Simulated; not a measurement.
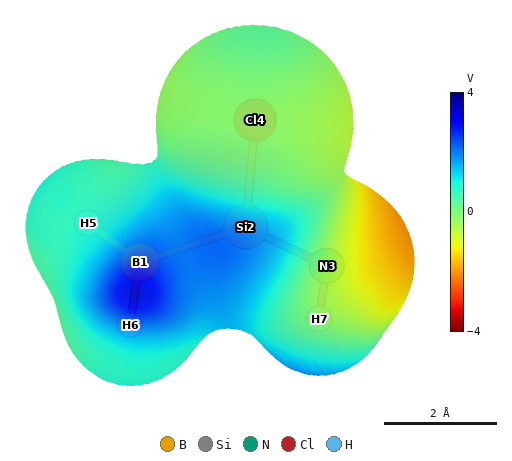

*BClH₃NSi (SMILES B[Si](=N)Cl). The electrostatic potential painted on the density surface at 0.004 e/bohr³, seen at a tilt; the colour scale runs from red (negative) to blue (positive).*

Theory: RKS BLYP-D4/cc-pVDZ.

Input file:

```
crystal:
  periodic: [false, false, false]
  atoms:
    - { symbol: B, position_ang: [-0.76903, 1.21085, -0.18291] }
    - { symbol: Si, position_ang: [0.17278, -0.47403, -0.07976] }
    - { symbol: "N", position_ang: [1.28514, -0.77727, 1.05111] }
    - { symbol: Cl, position_ang: [-0.39344, -1.81185, -1.5464] }
    - { symbol: H, position_ang: [-1.57858, 1.43494, -0.99772] }
    - { symbol: H, position_ang: [-0.52983, 2.04857, 0.59197] }
    - { symbol: H, position_ang: [1.58762, -0.14968, 1.78262] }
basis:
  gaussian: { orbitals: cc-pVDZ }
hamiltonian:
  xc: blyp
  dispersion: d4
relax:
  f_tol: 0.015
  max_steps: 40
output:
  orbitals: {}
```

Launched as:

```sh
dft run input.yaml --threads 1 --pin off --max-ram 2048MiB --backend cpu --events-out ev --progress --plain --runs-dir out
```

The fields are those of the relaxed geometry.

> Describe the electrostatic potential map.

The most negative region (about −2.0 V, or −46 kcal/mol for a unit charge) lies over N3, the most positive (about +3.2 V, or +74 kcal/mol for a unit charge) over B1. Cl4 shows a σ-hole: about +0.3 V, or +7 kcal/mol for a unit charge at the tip opposite its bond, against about −0.3 V on its flanks. N3 is a likely acceptor of a hydrogen bond.

Cost: the BLYP-D4/cc-pVDZ relaxation behind this (7 atoms in its input) took 33 s of wall time on one thread of Arm Neoverse V1, with a peak memory of 0.14 GiB. The host was shared with other jobs. The program was a development build.
